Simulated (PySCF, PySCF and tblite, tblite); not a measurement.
# pivalic acid (C₅H₁₀O₂): a path driven as a shift of bonds, and NMR exchange, part 2 of 2

PySCF and tblite. Atoms count from 0.

### Step 9. Shieldings, start: PBE0/pcSseg-1

Job settings and geometry (Å):

```
{"job": {"kind": "nmr", "xc": "PBE0", "basis": "pcSseg-1", "pop": false}, "charge": 0, "multiplicity": 1}
C      0.301250     1.360004     0.652175
C     -0.127551     0.038757    -0.017294
C     -0.466443    -1.008041     1.062784
C     -1.334098     0.271503    -0.932880
C      1.037232    -0.482732    -0.858773
O      1.019411    -0.673402    -2.049733
O      2.140760    -0.721217    -0.115453
H     -0.529587     1.756405     1.256809
H      0.564286     2.119350    -0.101087
H      1.169415     1.210396     1.309555
H     -0.760598    -1.966914     0.607556
H      0.391451    -1.189242     1.725600
H     -1.309870    -0.650488     1.674164
H     -1.099237     1.002375    -1.720183
H     -1.641137    -0.660506    -1.429103
H     -2.183436     0.651281    -0.344205
H      2.821153    -1.045499    -0.729842
```

What it wrote:

```text
coarse grid: 13808 points
cycle   1  E = -346.3630148331  dE =  8.105e-01  |g| = 9.382e-01  |ddm| = 3.439e+00
cycle   2  E = -346.0637629517  dE =  2.993e-01  |g| = 1.594e+00  |ddm| = 1.746e+00
cycle   3  E = -346.5161278863  dE = -4.524e-01  |g| = 2.914e-01  |ddm| = 1.255e+00
cycle   4  E = -346.5319931062  dE = -1.587e-02  |g| = 6.944e-02  |ddm| = 2.368e-01
cycle   5  E = -346.5326949518  dE = -7.018e-04  |g| = 2.429e-02  |ddm| = 5.124e-02
cycle   6  E = -346.5328220453  dE = -1.271e-04  |g| = 4.668e-03  |ddm| = 2.170e-02
cycle   7  E = -346.5328262794  dE = -4.234e-06  |g| = 1.475e-03  |ddm| = 4.425e-03
final grid: 132176 points
cycle   8  E = -346.5962451092  dE = -2.939e-05  |g| = 1.374e-02  |ddm| = 3.286e-02
cycle   9  E = -346.5961859659  dE =  5.914e-05  |g| = 2.230e-02  |ddm| = 2.729e-02
cycle  10  E = -346.5962823629  dE = -9.640e-05  |g| = 3.140e-03  |ddm| = 1.726e-02
cycle  11  E = -346.5962842222  dE = -1.859e-06  |g| = 4.189e-04  |ddm| = 2.116e-03
cycle  12  E = -346.5962842481  dE = -2.588e-08  |g| = 1.752e-04  |ddm| = 3.749e-04
cycle  13  E = -346.5962842542  dE = -6.132e-09  |g| = 2.675e-05  |ddm| = 1.353e-04
cycle  14  E = -346.5962842544  dE = -1.489e-10  |g| = 7.819e-06  |ddm| = 3.475e-05
converged SCF energy = -346.5962842544

GIAO shielding tensors (ppm)
atom      isotropic    diamagn.    paramagn.     s11        s22        s33       span
  0 C      154.779     246.861     -92.082    136.155    144.307    183.874     47.720
  1 C      144.348     246.117    -101.769    135.555    135.630    161.859     26.304
  2 C      154.850     246.857     -92.007    136.253    144.485    183.813     47.560
  3 C      156.605     246.574     -89.969    143.375    145.952    180.487     37.112
  4 C        0.993     251.486    -250.494   -104.242     35.187     72.033    176.275
  5 O     -105.542     401.824    -507.366   -351.516   -234.222    269.113    620.629
  6 O      124.198     392.090    -267.892    -31.900    151.985    252.508    284.407
  7 H       30.292      30.494      -0.202     26.883     28.082     35.910      9.027
  8 H       30.089      30.147      -0.058     26.455     27.581     36.232      9.778
  9 H       29.603      30.082      -0.478     25.543     28.209     35.058      9.516
 10 H       30.092      30.149      -0.056     26.460     27.575     36.242      9.782
 11 H       29.595      30.086      -0.491     25.534     28.205     35.047      9.513
 12 H       30.295      30.496      -0.201     26.877     28.095     35.912      9.035
 13 H       29.834      30.459      -0.625     26.474     27.191     35.838      9.365
 14 H       29.856      30.455      -0.599     26.501     27.196     35.871      9.371
 15 H       30.634      30.590       0.044     26.964     28.716     36.222      9.257
 16 H       25.694      30.361      -4.667     20.316     22.804     33.961     13.645
```

It took 19 s on 1 thread of Arm Neoverse V1, shared host; peak memory 0.87 GiB.

Key values: HOMO -7.92 eV, LUMO 0.28 eV; dipole 1.69 D.

### Step 10. Shieldings, saddle of leg 1: PBE0/pcSseg-1

Job settings and geometry (Å):

```
{"job": {"kind": "nmr", "xc": "PBE0", "basis": "pcSseg-1", "pop": false}, "charge": 0, "multiplicity": 1}
C      0.287228     1.374613     0.671131
C     -0.111914     0.015513     0.050501
C     -0.501552    -0.977545     1.155411
C     -1.259629     0.209503    -0.952239
C      1.111578    -0.487922    -0.676055
O      1.417645    -0.196831    -1.877755
O      2.016942    -1.222668    -0.163215
H     -0.572064     1.793306     1.217348
H      0.586512     2.091717    -0.107822
H      1.122678     1.256270     1.377456
H     -0.782178    -1.953648     0.731487
H      0.332875    -1.139688     1.851785
H     -1.362690    -0.588269     1.719649
H     -0.965605     0.894390    -1.759728
H     -1.553330    -0.747387    -1.410096
H     -2.138148     0.626522    -0.436523
H      2.371653    -0.947878    -1.391335
```

What it wrote:

```text
coarse grid: 13808 points
cycle   1  E = -346.3159208057  dE =  8.775e-01  |g| = 9.279e-01  |ddm| = 3.435e+00
cycle   2  E = -346.1162541816  dE =  1.997e-01  |g| = 1.428e+00  |ddm| = 1.372e+00
cycle   3  E = -346.4772512917  dE = -3.610e-01  |g| = 1.155e-01  |ddm| = 8.654e-01
cycle   4  E = -346.4801942340  dE = -2.943e-03  |g| = 3.869e-02  |ddm| = 1.329e-01
cycle   5  E = -346.4805390067  dE = -3.448e-04  |g| = 8.725e-03  |ddm| = 4.051e-02
cycle   6  E = -346.4805554731  dE = -1.647e-05  |g| = 2.256e-03  |ddm| = 8.914e-03
cycle   7  E = -346.4805565034  dE = -1.030e-06  |g| = 3.324e-04  |ddm| = 1.851e-03
final grid: 132176 points
cycle   8  E = -346.5453297157  dE = -3.633e-05  |g| = 1.282e-02  |ddm| = 3.364e-02
cycle   9  E = -346.5452897087  dE =  4.001e-05  |g| = 1.936e-02  |ddm| = 2.206e-02
cycle  10  E = -346.5453623971  dE = -7.269e-05  |g| = 1.538e-03  |ddm| = 1.340e-02
cycle  11  E = -346.5453628867  dE = -4.896e-07  |g| = 1.994e-04  |ddm| = 1.058e-03
cycle  12  E = -346.5453628922  dE = -5.538e-09  |g| = 1.480e-04  |ddm| = 3.009e-04
cycle  13  E = -346.5453628956  dE = -3.370e-09  |g| = 6.308e-05  |ddm| = 1.230e-04
cycle  14  E = -346.5453628963  dE = -7.273e-10  |g| = 8.681e-06  |ddm| = 4.858e-05
converged SCF energy = -346.5453628963

GIAO shielding tensors (ppm)
atom      isotropic    diamagn.    paramagn.     s11        s22        s33       span
  0 C      153.156     246.955     -93.799    135.621    139.070    184.777     49.156
  1 C      147.757     243.434     -95.678    139.179    144.672    159.418     20.239
  2 C      156.195     246.739     -90.544    139.844    146.736    182.004     42.160
  3 C      155.999     246.745     -90.746    139.289    146.664    182.043     42.754
  4 C      -19.304     250.401    -269.705    -88.100    -61.227     91.415    179.515
  5 O      -54.431     399.203    -453.634   -190.867    -11.105     38.679    229.545
  6 O      -55.894     399.157    -455.051   -190.463    -13.222     36.002    226.465
  7 H       30.098      30.384      -0.286     26.883     27.723     35.689      8.806
  8 H       29.759      30.006      -0.247     25.933     27.680     35.665      9.732
  9 H       29.784      29.997      -0.214     25.962     27.661     35.728      9.766
 10 H       29.920      30.116      -0.196     26.348     27.356     36.058      9.710
 11 H       29.470      30.233      -0.763     25.748     27.473     35.188      9.440
 12 H       30.384      30.459      -0.075     26.756     28.333     36.063      9.308
 13 H       29.458      30.224      -0.766     25.712     27.510     35.153      9.441
 14 H       29.934      30.102      -0.168     26.331     27.382     36.088      9.757
 15 H       30.368      30.455      -0.087     26.765     28.300     36.039      9.275
 16 H       10.412      24.801     -14.389     -4.231     12.752     22.714     26.945
```

It took 19 s on 1 thread of Arm Neoverse V1, shared host; peak memory 0.87 GiB.

This run: HOMO -8.44 eV, LUMO -0.11 eV; dipole 2.10 D.

### Step 11. The path in numbers

Job settings and geometry (Å):

```
{"job": {"smiles": "CC(C)(C)C(=O)O", "charge": 0, "mult": 1, "motion": "shift", "what": "1,3-shift across a carboxyl group", "atoms": [16, 6, 5], "drives": [{"terms": [["d", [16, 6], 1], ["d", [16, 5], -1]], "neg": true, "n": 14}], "study": "path", "level": {"kind": "nmr", "xc": "PBE0", "basis": "pcSseg-1"}, "fields": [360, 500, 800], "first": 3, "seed": 29, "refine": {"xc": "B3LYP", "basis": "def2-SVP"}, "kind": "path"}, "charge": 0, "multiplicity": 1}
C      0.299423     1.353498     0.645388
C     -0.134816     0.041491    -0.017679
C     -0.466255    -1.004393     1.052873
C     -1.340746     0.276132    -0.925481
C      1.025411    -0.480236    -0.851463
O      1.004750    -0.681925    -2.035721
O      2.123569    -0.706321    -0.115163
H     -0.513209     1.744104     1.253362
H      0.554529     2.095262    -0.108455
H      1.165661     1.190005     1.281164
H     -0.758307    -1.944472     0.589603
H      0.395669    -1.182199     1.690756
H     -1.290820    -0.651624     1.667872
H     -1.097672     1.000574    -1.698388
H     -1.633018    -0.649777    -1.413982
H     -2.179796     0.648951    -0.343714
H      2.838628    -1.037041    -0.680881
```

What it wrote:

```text
stationary points (kcal/mol above the start)
  n  kind          group   xTB      DFT    lowest mode
  0  minimum      Cs       0.00     0.00      30.6
  1  saddle       Cs      33.16    32.01   -1768.1
  2  minimum      Cs       0.00     0.00      29.5

GFN2-xTB energies: T/K, barrier G, reaction G (kcal/mol), k forward, k back (1/s)
 150.00    29.88    -0.00   1.86e-31   1.85e-31
 200.00    29.83    -0.00    2.1e-20   2.09e-20
 250.00    29.80    -0.00   9.33e-14   9.28e-14
 298.15    29.77    -0.00   1.87e-09   1.85e-09
 350.00    29.76    -0.00   3.82e-06    3.8e-06
 400.00    29.76    -0.01   0.000922   0.000915
 500.00    29.78    -0.01       2.01       1.99

B3LYP-D3(BJ)/def2-SVP energies: T/K, barrier G, reaction G (kcal/mol), k forward, k back (1/s)
 150.00    29.77    -0.00   2.63e-31   2.62e-31
 200.00    29.73    -0.00   2.73e-20   2.72e-20
 250.00    29.69    -0.00   1.15e-13   1.14e-13
 298.15    29.67    -0.00   2.22e-09   2.21e-09
 350.00    29.65    -0.00   4.44e-06   4.41e-06
 400.00    29.65    -0.01    0.00105    0.00104
 500.00    29.67    -0.01       2.23       2.21

PBE0/pcSseg-1 + D3(BJ) energies: T/K, barrier G, reaction G (kcal/mol), k forward, k back (1/s)
 150.00    28.72    -0.00    8.9e-30   8.89e-30
 200.00    28.68    -0.00   3.83e-19   3.81e-19
 250.00    28.64    -0.00   9.51e-13   9.46e-13
 298.15    28.62    -0.00   1.31e-08    1.3e-08
 350.00    28.60    -0.00   2.01e-05   1.99e-05
 400.00    28.60    -0.01    0.00393     0.0039
 500.00    28.62    -0.01       6.41       6.36
```

Barriers by level (kcal/mol; entropies in cal/(mol K)). Zero-point and thermal terms come from xTB in every row. ΔG‡ leaves symmetry out; the rate counts equivalent paths (a factor of 2); effective ΔG‡, where given, is the barrier that would give that rate by Eyring's equation alone:

| level | ΔE‡ | with zero-point | ΔH‡ | ΔS‡ | ΔG‡ (298 K) | ΔE of reaction | k at 298 K (1/s) | effective ΔG‡ |
| --- | --- | --- | --- | --- | --- | --- | --- | --- |
| GFN2-xTB | 33.16 | 29.98 | 29.90 | 0.4 | 29.77 | 0.00 | 1.9e-09 | 29.36 |
| B3LYP-D3(BJ)/def2-SVP | 33.06 | 29.87 | 29.80 | 0.4 | 29.67 | 0.00 | 2.2e-09 | 29.26 |
| PBE0/pcSseg-1 + D3(BJ) | 32.01 | 28.82 | 28.75 | 0.4 | 28.62 | 0.00 | 1.3e-08 | 28.21 |

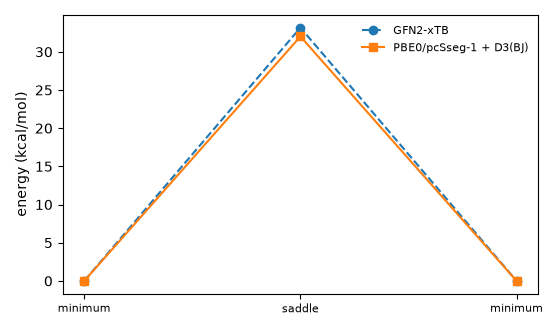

The xTB stationary points, at both levels.

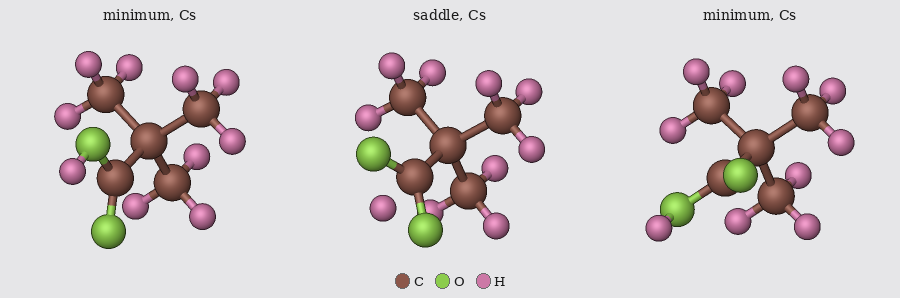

The stationary points in order.

Sites that the driver pairs across this motion, and where their lines would merge (no couplings; faster rotations or exchange between molecules can average them sooner):

| nucleus | sites: shielding (ppm) | proton frequency (MHz) | spread (Hz) | coalescence (K) | lines at 298 K |
| --- | --- | --- | --- | --- | --- |
| 17O | O5: -105.5; O6: 124.2 | 360 | 11216 | 693 | 2 |
| 17O | O5: -105.5; O6: 124.2 | 500 | 15578 | 704 | 2 |
| 17O | O5: -105.5; O6: 124.2 | 800 | 24925 | 720 | 2 |

Lines of quadrupolar nuclei are broad, so their coalescence could hardly be seen.

### Step 12. Outcome

The summary covers parts 1 to 2.

```
                        quantity                               value
barrier (PBE0/pcSseg-1 + D3(BJ))  ΔE‡ 32.0, ΔG‡(298 K) 28.6 kcal/mol
              barrier (GFN2-xTB)                   ΔE‡ 33.2 kcal/mol
                   rate at 298 K                         1.3e-08 s⁻¹
                 end of the path   the start, renumbered or mirrored
```

In words: The barrier is 32.0 kcal/mol at the DFT level (xTB: 33.2); with thermal terms and the count of paths the DFT value gives a rate of 1.3e-08 s⁻¹ at 298 K. An error of 1.4 kcal/mol changes that rate tenfold. The moving atom is hydrogen and the barrier is narrow, so tunnelling, which is left out, should speed the exchange.
